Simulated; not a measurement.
# Geometry relaxation, with input and output: SnH$_{5}$Br

The run: geometry relaxation of SnH$_{5}$Br. Method and program: RKS PBE/def2-SVP.

The input holds or restrains some coordinates. It belongs to a series of runs on one base structure; here: pulled along the bonds that form and break, towards end A. Figures and captions count atoms from 1; the log counts them from 0 in places.

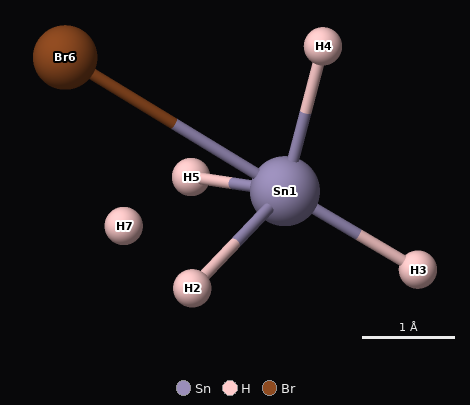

Fig. 1: The structure as given in the input (ball-and-stick view, seen at a tilt; atoms are numbered from 1 in the order of the input). Sticks mark near contacts. Bond lengths as drawn: Br–Sn 2.89 Å and H–Sn 1.74 to 2.09 Å.

## Key numbers

```tsv
quantity	value
outcome	converged under the restraints of the input
total energy	−75938.4909 eV
mean-field energy	−75938.4909 eV
largest force (length of the vector) at the end, held atoms and coordinates included	1.217 eV/Å
hardware	2 threads of Arm Neoverse V1, 24 GiB of memory available, shared host
wall time	12 s (CPU time 23 s)
peak memory	0.15 GiB
```

## Input
```yaml
crystal:
  periodic: [false, false, false]
  atoms:
    - { symbol: Sn, position_ang: [0.0, 0.0, 0.0] }
    - { symbol: H, position_ang: [0.0, 0.0, 2.09] }
    - { symbol: H, position_ang: [1.6408, 0.0, -0.5794] }
    - { symbol: H, position_ang: [-0.8195, 1.4198, -0.5794] }
    - { symbol: H, position_ang: [-0.8195, -1.4198, -0.5794] }
    - { symbol: Br, position_ang: [-2.7426, 0.0, 0.9113] }
    - { symbol: H, position_ang: [-1.0109, 0.0, 2.145] }
basis:
  gaussian: { orbitals: def2-SVP }
hamiltonian:
  xc: pbe
relax:
  f_tol: 0.15
  max_steps: 25
  restrain:
    - { distance: [0, 5], at: 3.79, k: 30.0 }
    - { distance: [6, 1], at: 1.86, k: 30.0 }
    - { distance: [0, 1], at: 1.74, k: 30.0 }
    - { distance: [6, 5], at: 1.55, k: 30.0 }
output:
  orbitals: {}
```

Run as:
```bash
dft run input.yaml --threads 2 --pin off --max-ram 3072MiB --backend cpu --events-out ev --progress --plain --runs-dir out
```

## Output
```
The last accepted step is kept in [file] (removed where the run ends without a failure and the disk answers)
Engine: dft, aarch64-unknown-linux-gnu
Functional definition: PBE
  parameter kappa = 0.804
  parameter beta = 0.06672455060314922
  exchange = pbe_x(kappa = kappa, mu = beta*pi^2/3)
  correlation = pbe_c(beta = beta)
926 factors; their error is unknown
mean field evaluation 1: about -75935.1615 eV, gradient 2.0e1 eV
mean field evaluation 2: about -75904.8152 eV, gradient 7.4e1 eV
mean field evaluation 4: about -75936.6070 eV, gradient 3.3e0 eV
mean field evaluation 8: about -75936.6347 eV, gradient 8.6e-2 eV
mean field evaluation 16: about -75936.5764 eV, gradient 4.4e-5 eV
mean field evaluation 32: about -75918.7013 eV, gradient 4.2e1 eV
mean field -75936.57643478 eV, -2790.6177123179 hartree, gradient 4.4e-5 eV, S^2 0.000000; 3 other end points of the search recorded, 0 dependent functions left out
the calculation of the forces begins
reference -75936.57647276 eV, -2790.6177137136 hartree; 31, 31 occupied and 52, 52 virtual orbitals, 926 factors
relax step   1: F+E_penalty+E_count = -75936.57643478 eV  Δ(F+E_penalty+E_count) = +0.000e0 eV  max|allowed force component| = 1.546e0 eV/Å  E_restraint = 29.74337024 eV  max|allowed force component, restraints' pulls added| = 3.919e1 eV/Å  Δτ_max = 0.0000 Å  (95 SCF iters, accepted)
  distance Sn 0 - Br 5 = 2.8900 Å
  distance H 6 - H 1 = 1.0124 Å
  distance Sn 0 - H 1 = 2.0900 Å
  distance H 6 - Br 5 = 2.1262 Å
these checks for a lower state are left out or cut short: starts, cluster_reference, orbital_swaps, neighbouring_geometries, increment
926 factors; their error is unknown
mean field -75936.70816878 eV, -2790.6225534533 hartree, gradient 2.2e-5 eV, S^2 0.000000; 0 other end points of the search recorded, 0 dependent functions left out
the calculation of the forces begins
reference -75936.70820703 eV, -2790.6225548587 hartree; 31, 31 occupied and 52, 52 virtual orbitals, 926 factors
relax step   2: F+E_penalty+E_count = -75936.70816878 eV  Δ(F+E_penalty+E_count) = -1.317e-1 eV  max|allowed force component| = 2.638e0 eV/Å  E_restraint = 14.48060589 eV  max|allowed force component, restraints' pulls added| = 2.748e1 eV/Å  Δτ_max = 0.1966 Å  (32 SCF iters, accepted)
  distance Sn 0 - Br 5 = 3.1263 Å
  distance H 6 - H 1 = 1.3122 Å
  distance Sn 0 - H 1 = 2.0097 Å
  distance H 6 - Br 5 = 1.9399 Å
these checks for a lower state are left out or cut short: starts, cluster_reference, orbital_swaps, neighbouring_geometries, increment
926 factors; their error is unknown
mean field -75937.11014659 eV, -2790.6373258652 hartree, gradient 1.5e-5 eV, S^2 0.000000; 0 other end points of the search recorded, 0 dependent functions left out
the calculation of the forces begins
reference -75937.11018496 eV, -2790.6373272753 hartree; 31, 31 occupied and 52, 52 virtual orbitals, 926 factors
relax step   3: F+E_penalty+E_count = -75937.11014659 eV  Δ(F+E_penalty+E_count) = -4.020e-1 eV  max|allowed force component| = 4.190e0 eV/Å  E_restraint = 5.38959958 eV  max|allowed force component, restraints' pulls added| = 1.540e1 eV/Å  Δτ_max = 0.1930 Å  (32 SCF iters, accepted)
  distance Sn 0 - Br 5 = 3.3220 Å
  distance H 6 - H 1 = 1.5964 Å
  distance Sn 0 - H 1 = 1.9112 Å
  distance H 6 - Br 5 = 1.7536 Å
these checks for a lower state are left out or cut short: starts, cluster_reference, orbital_swaps, neighbouring_geometries, increment
926 factors; their error is unknown
mean field evaluation 64: about -75937.8099 eV, gradient 2.2e-5 eV
mean field -75937.80987120 eV, -2790.6630402702 hartree, gradient 2.2e-5 eV, S^2 0.000000; 0 other end points of the search recorded, 0 dependent functions left out
the calculation of the forces begins
reference -75937.80991017 eV, -2790.6630417024 hartree; 31, 31 occupied and 52, 52 virtual orbitals, 926 factors
relax step   4: F+E_penalty+E_count = -75937.80987120 eV  Δ(F+E_penalty+E_count) = -6.997e-1 eV  max|allowed force component| = 3.955e0 eV/Å  E_restraint = 0.88780838 eV  max|allowed force component, restraints' pulls added| = 4.281e0 eV/Å  Δτ_max = 0.1942 Å  (31 SCF iters, accepted)
  distance Sn 0 - Br 5 = 3.5596 Å
  distance H 6 - H 1 = 1.8304 Å
  distance Sn 0 - H 1 = 1.7976 Å
  distance H 6 - Br 5 = 1.5934 Å
these checks for a lower state are left out or cut short: starts, cluster_reference, orbital_swaps, neighbouring_geometries, increment
926 factors; their error is unknown
mean field -75938.33889950 eV, -2790.6824817016 hartree, gradient 1.8e-5 eV, S^2 0.000000; 0 other end points of the search recorded, 0 dependent functions left out
the calculation of the forces begins
reference -75938.33893896 eV, -2790.6824831518 hartree; 31, 31 occupied and 52, 52 virtual orbitals, 926 factors
relax step   5: F+E_penalty+E_count = -75938.33889950 eV  Δ(F+E_penalty+E_count) = -5.290e-1 eV  max|allowed force component| = 1.567e0 eV/Å  E_restraint = 0.05221183 eV  max|allowed force component, restraints' pulls added| = 1.237e0 eV/Å  Δτ_max = 0.1998 Å  (26 SCF iters, accepted)
  distance Sn 0 - Br 5 = 3.7373 Å
  distance H 6 - H 1 = 1.8805 Å
  distance Sn 0 - H 1 = 1.7535 Å
  distance H 6 - Br 5 = 1.5397 Å
these checks for a lower state are left out or cut short: starts, cluster_reference, orbital_swaps, neighbouring_geometries, increment
926 factors; their error is unknown
mean field -75938.42941786 eV, -2790.6858081902 hartree, gradient 1.3e-5 eV, S^2 0.000000; 0 other end points of the search recorded, 0 dependent functions left out
the calculation of the forces begins
reference -75938.42945755 eV, -2790.6858096486 hartree; 31, 31 occupied and 52, 52 virtual orbitals, 926 factors
relax step   6: F+E_penalty+E_count = -75938.42941786 eV  Δ(F+E_penalty+E_count) = -9.052e-2 eV  max|allowed force component| = 1.214e0 eV/Å  E_restraint = 0.01830644 eV  max|allowed force component, restraints' pulls added| = 5.355e-1 eV/Å  Δτ_max = 0.1988 Å  (26 SCF iters, accepted)
  distance Sn 0 - Br 5 = 3.7833 Å
  distance H 6 - H 1 = 1.8623 Å
  distance Sn 0 - H 1 = 1.7447 Å
  distance H 6 - Br 5 = 1.5161 Å
these checks for a lower state are left out or cut short: starts, cluster_reference, orbital_swaps, neighbouring_geometries, increment
926 factors; their error is unknown
mean field -75938.47210699 eV, -2790.6873769867 hartree, gradient 2.0e-5 eV, S^2 0.000000; 0 other end points of the search recorded, 0 dependent functions left out
the calculation of the forces begins
reference -75938.47214720 eV, -2790.6873784643 hartree; 31, 31 occupied and 52, 52 virtual orbitals, 926 factors
relax step   7: F+E_penalty+E_count = -75938.47210699 eV  Δ(F+E_penalty+E_count) = -4.269e-2 eV  max|allowed force component| = 1.273e0 eV/Å  E_restraint = 0.01899448 eV  max|allowed force component, restraints' pulls added| = 3.534e-1 eV/Å  Δτ_max = 0.1285 Å  (25 SCF iters, accepted)
  distance Sn 0 - Br 5 = 3.7943 Å
  distance H 6 - H 1 = 1.8566 Å
  distance Sn 0 - H 1 = 1.7432 Å
  distance H 6 - Br 5 = 1.5150 Å
these checks for a lower state are left out or cut short: starts, cluster_reference, orbital_swaps, neighbouring_geometries, increment
926 factors; their error is unknown
mean field evaluation 96: about -75938.4908 eV, gradient 1.4e-5 eV
mean field -75938.49083728 eV, -2790.6880653123 hartree, gradient 1.4e-5 eV, S^2 0.000000; 0 other end points of the search recorded, 0 dependent functions left out
the calculation of the forces begins
reference -75938.49087740 eV, -2790.6880667865 hartree; 31, 31 occupied and 52, 52 virtual orbitals, 926 factors
relax step   8: F+E_penalty+E_count = -75938.49083728 eV  Δ(F+E_penalty+E_count) = -1.873e-2 eV  max|allowed force component| = 1.177e0 eV/Å  E_restraint = 0.02496048 eV  max|allowed force component, restraints' pulls added| = 3.599e-2 eV/Å  Δτ_max = 0.0327 Å  (25 SCF iters, accepted)
```

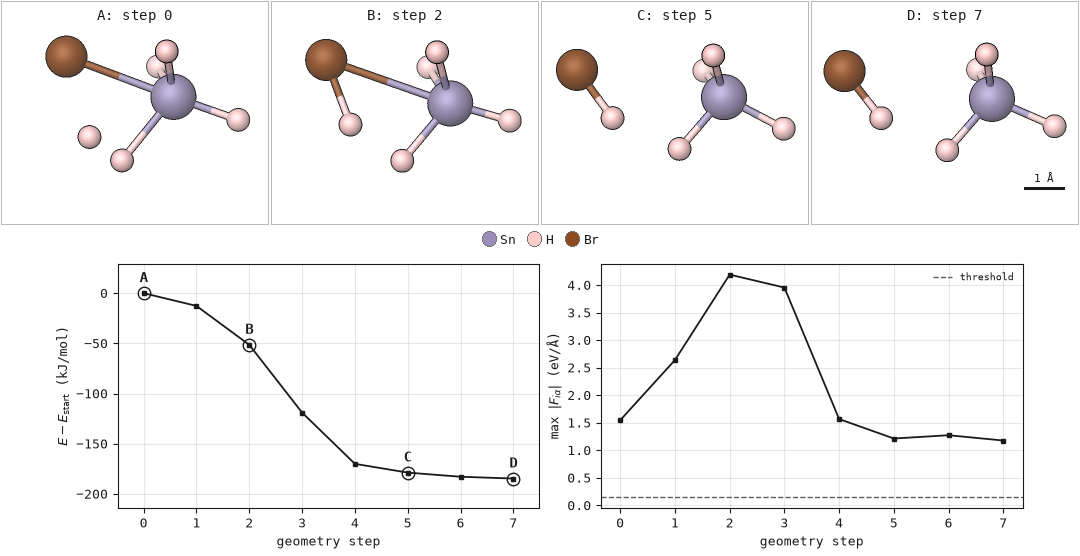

Fig. 2: Frames of the restrained relaxation (ball-and-stick view, seen at a tilt) above the curves, on which the letters mark them (the first geometry is step 0 here and step 1 in the log).

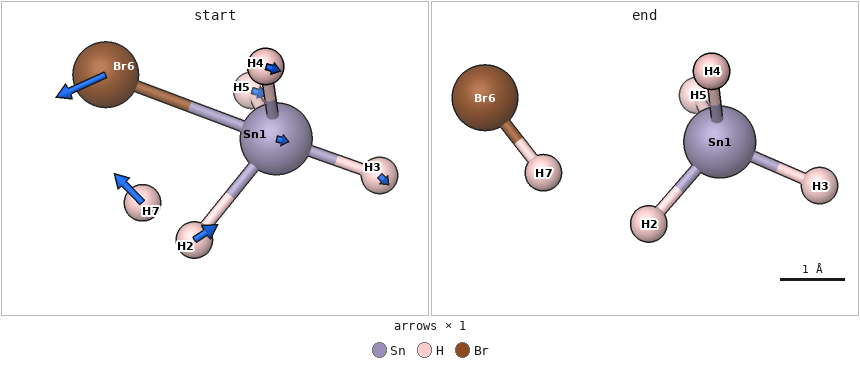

Fig. 3: Before (left) and after (right) the restrained relaxation, at one scale (ball-and-stick view, seen at a tilt). The blue arrows give the displacements, at true length. The atom that moves furthest after the best rigid fit is Br6 (0.89 Å). By element the largest moves are Br 0.89 Å, H 0.67 Å, Sn 0.22 Å. Distances before and after: Sn1–Br6 2.890 → 3.795 Å, Br6–H7 2.126 → 1.510 Å, Sn1–H2 2.090 → 1.740 Å, Sn1–H4 1.739 → 1.721 Å. New bonds form: Br6–H7 (2.13 → 1.51 Å). Bonds break: Sn1–Br6 (2.89 → 3.80 Å). Among the angles that change: H2–Sn1–H3 109.4° → 107.3°, H4–Sn1–H5 109.5° → 111.5°. The energy falls by 184.7 kJ/mol in 7 geometry steps. Largest force component: 1.5 eV/Å at the start, 1.2 eV/Å at the end. (Atoms are counted from 1 in the order of the input.)

```
  distance Sn 0 - Br 5 = 3.7954 Å
  distance H 6 - H 1 = 1.8588 Å
  distance Sn 0 - H 1 = 1.7401 Å
  distance H 6 - Br 5 = 1.5096 Å
926 factors; their error is unknown
mean field -75938.49083728 eV, -2790.6880653123 hartree, gradient 1.4e-5 eV, S^2 0.000000; 1 other end points of the search recorded, 0 dependent functions left out
the calculation of the forces begins
reference -75938.49087740 eV, -2790.6880667865 hartree; 31, 31 occupied and 52, 52 virtual orbitals, 926 factors
Total energy: -75938.49087740 eV, -2790.6880667865 hartree
Atom 0 at     0.207280     0.000000    -0.086211 Å, force     0.129519    -0.000000    -0.108229 eV/Å
Atom 1 at     0.125571     0.000000     1.651984 Å, force    -0.026493     0.000000     0.009368 eV/Å
Atom 2 at     1.878683    -0.000000    -0.522727 Å, force    -0.000772     0.000000     0.005955 eV/Å
Atom 3 at    -0.558984     1.422657    -0.678510 Å, force     0.006212    -0.013333     0.012507 eV/Å
Atom 4 at    -0.558984    -1.422657    -0.678510 Å, force     0.006212     0.013333     0.012507 eV/Å
Atom 5 at    -3.154325    -0.000000     1.675740 Å, force     1.062325     0.000000     0.377526 eV/Å
Atom 6 at    -1.690941    -0.000000     2.046334 Å, force    -1.177002    -0.000000    -0.309635 eV/Å
Dipole moment:     0.253634    -0.000000    -0.047429 e Å
```

## Trajectory as extended XYZ (Å, eV, eV/Å), 8 frames, from step=1 to step=8
```
7
Properties=species:S:1:pos:R:3:forces:R:3 step=1 energy=-75936.57643
Sn    0.0000    0.0000    0.0000   -1.0786   0.0000  -0.9251
H     0.0000    0.0000    2.0900   -0.7342   0.0000  -0.2784
H     1.6408    0.0000   -0.5794    0.4448   0.0000   0.6107
H    -0.8195    1.4198   -0.5794    0.6873   0.0888   0.0734
H    -0.8195   -1.4198   -0.5794    0.6873  -0.0888   0.0734
Br   -2.7426    0.0000    0.9113   -0.2892   0.0000   1.5458
H    -1.0109    0.0000    2.1450    0.2826   0.0000  -1.0997
7
Properties=species:S:1:pos:R:3:forces:R:3 step=2 energy=-75936.70817
Sn    0.1322    0.0000    0.0068   -2.6382   0.0000   0.1969
H     0.1106    0.0000    2.0164   -0.4844   0.0000  -1.1171
H     1.6511    0.0000   -0.5766    1.8204   0.0000  -0.2745
H    -0.8116    1.4178   -0.5776    0.8576  -0.5061   0.4302
H    -0.8116   -1.4178   -0.5776    0.8576   0.5061   0.4302
Br   -2.8228    0.0000    1.0274    0.8650   0.0000   1.9505
H    -1.1995    0.0000    2.0894   -1.2779   0.0000  -1.6162
7
Properties=species:S:1:pos:R:3:forces:R:3 step=3 energy=-75937.11015
Sn    0.2385    0.0000    0.0221   -4.1897   0.0000   0.7578
H     0.2064    0.0000    1.9330   -0.0811   0.0000  -1.2244
H     1.6821    0.0000   -0.5875    2.7761   0.0000  -0.8964
H    -0.8012    1.4074   -0.5697    1.0359  -0.7731   0.5176
H    -0.8012   -1.4074   -0.5697    1.0359   0.7731   0.5176
Br   -2.8901    0.0000    1.1389    1.6974   0.0000   1.9325
H    -1.3863    0.0000    2.0410   -2.2745   0.0000  -1.6046
7
Properties=species:S:1:pos:R:3:forces:R:3 step=4 energy=-75937.80987
Sn    0.3213    0.0000    0.0228   -3.9549   0.0000   0.2950
H     0.2529    0.0000    1.8192    0.1226   0.0000  -0.6140
H     1.7706    0.0000   -0.6230    2.1854   0.0000  -0.7896
H    -0.7627    1.3773   -0.5513    1.0109  -0.6994   0.4396
H    -0.7627   -1.3773   -0.5513    1.0109   0.6994   0.4396
Br   -3.0021    0.0000    1.2975    1.6803   0.0000   1.2366
H    -1.5691    0.0000    1.9941   -2.0551   0.0000  -1.0072
7
Properties=species:S:1:pos:R:3:forces:R:3 step=5 energy=-75938.33890
Sn    0.3036    0.0000   -0.0455   -1.0480   0.0000   0.2725
H     0.1851    0.0000    1.7040    0.2167   0.0000  -0.1058
H     1.8631    0.0000   -0.6614    0.5896   0.0000  -0.1157
H    -0.6572    1.3433   -0.5232    0.2001   0.1882  -0.0801
H    -0.6572   -1.3433   -0.5232    0.2001  -0.1882  -0.0801
Br   -3.1165    0.0000    1.4614    1.4084   0.0000   0.7078
H    -1.6726    0.0000    1.9960   -1.5669   0.0000  -0.5986
7
Properties=species:S:1:pos:R:3:forces:R:3 step=6 energy=-75938.42942
Sn    0.2203    0.0000   -0.1558   -0.2486   0.0000   0.4883
H     0.1479    0.0000    1.5875   -0.0368   0.0000   0.0994
H     1.8972    0.0000   -0.4656    0.1939   0.0000  -0.2669
H    -0.6165    1.4341   -0.6002    0.0980  -0.0203  -0.1870
H    -0.6165   -1.4341   -0.6002    0.0980   0.0203  -0.1870
Br   -3.1221    0.0000    1.6168    1.1092   0.0000   0.4459
H    -1.6621    0.0000    2.0256   -1.2137   0.0000  -0.3927
7
Properties=species:S:1:pos:R:3:forces:R:3 step=7 energy=-75938.47211
Sn    0.1998    0.0000   -0.0609    0.2315   0.0000  -0.4018
H     0.1193    0.0000    1.6805   -0.0214   0.0000  -0.0689
H     1.8720    0.0000   -0.5518   -0.1318   0.0000   0.1388
H    -0.5381    1.4318   -0.7020    0.0183  -0.1383   0.1302
H    -0.5381   -1.4318   -0.7020    0.0183   0.1383   0.1302
Br   -3.1678    0.0000    1.6872    1.1585   0.0000   0.3935
H    -1.6987    0.0000    2.0572   -1.2735   0.0000  -0.3221
7
Properties=species:S:1:pos:R:3:forces:R:3 step=8 energy=-75938.49084
Sn    0.2073    0.0000   -0.0862    0.1295   0.0000  -0.1082
H     0.1256    0.0000    1.6520   -0.0265   0.0000   0.0094
H     1.8787    0.0000   -0.5227   -0.0008   0.0000   0.0060
H    -0.5590    1.4227   -0.6785    0.0062  -0.0133   0.0125
H    -0.5590   -1.4227   -0.6785    0.0062   0.0133   0.0125
Br   -3.1543    0.0000    1.6757    1.0623   0.0000   0.3775
H    -1.6909    0.0000    2.0463   -1.1770   0.0000  -0.3096
```

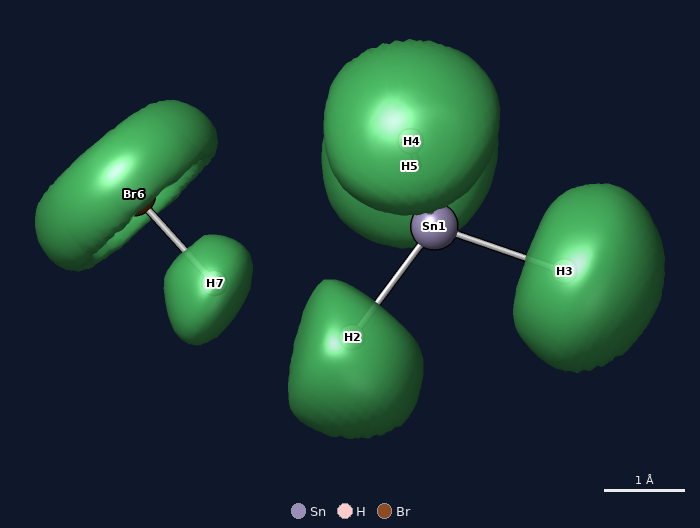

Fig. 4: Isosurface of the ELF at 0.85 (green), seen face on. Core shells and regions of very low density are left out. Profiles from the grid: Sn1···H7 (2.85 Å): the ELF is only about 0.10 between them; a non-bonded, intermolecular contact. Br–H (1.51 Å): the ELF climbs to about 1 towards the hydrogen, as it does in any bond to H.

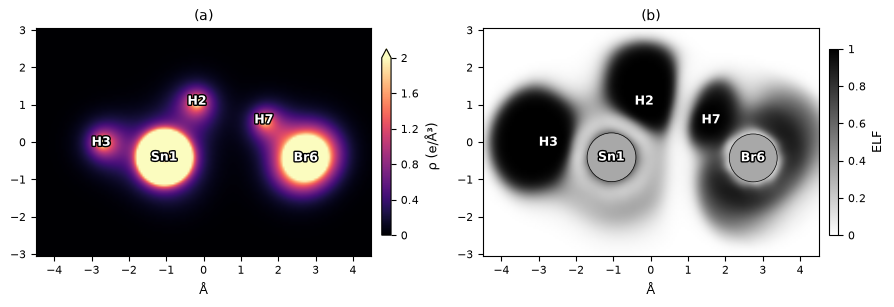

Fig. 5: (a) electron density; (b) electron localisation function on the plane of atoms H2, Sn1 and H3. Grey discs, where drawn, cover atomic cores. The section cuts through Sn, H and Br sites. Br–H (1.51 Å): ρ at the midpoint is about 1.4 e/Å³, with its minimum of 1.1 e/Å³ about 1.0 Å from Br; the ELF climbs to about 1 towards the hydrogen.
